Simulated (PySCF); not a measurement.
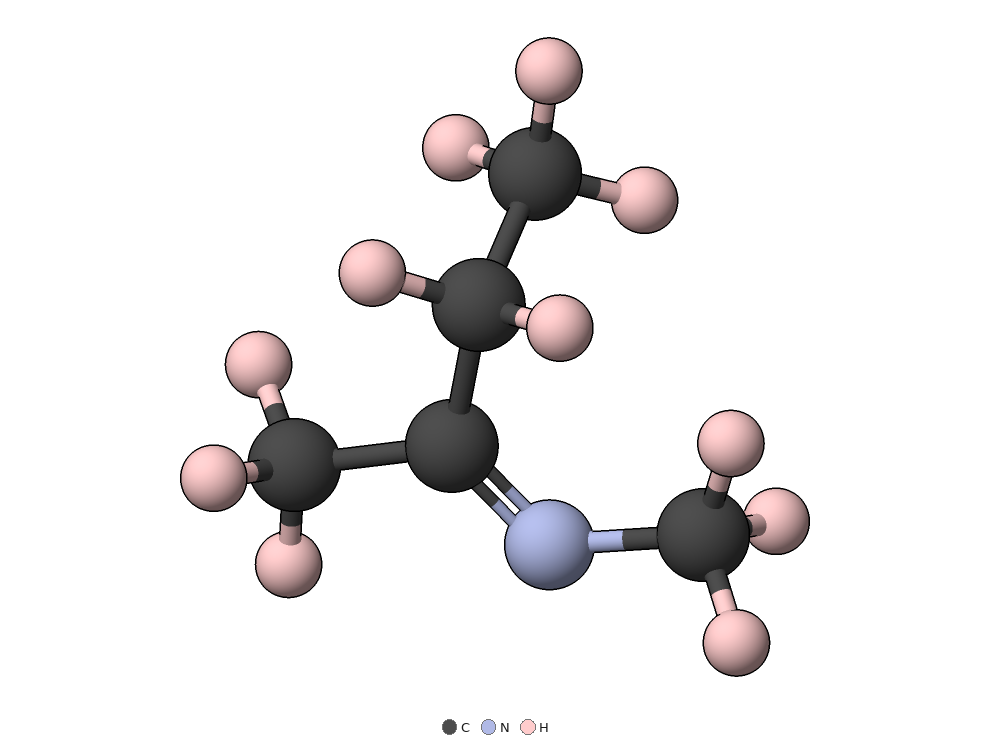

Source: calculation with PySCF.

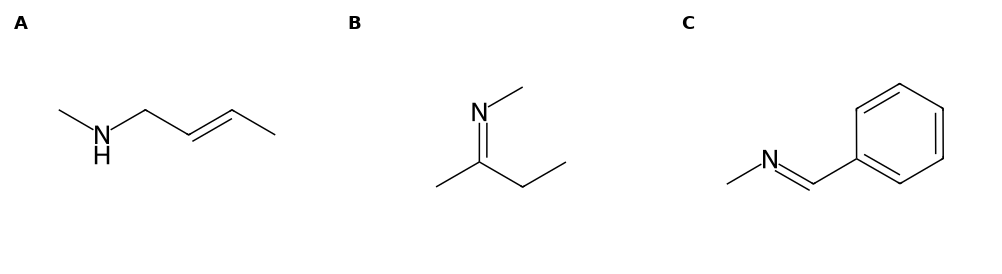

**Which structural formula matches the 3D model?**

B, `CC/C(C)=N\C`.

Cost: 3 timed runs behind this (inputs of 17 to 18 atoms) took 42 to 84 s of wall time each, on one thread (processor not recorded).
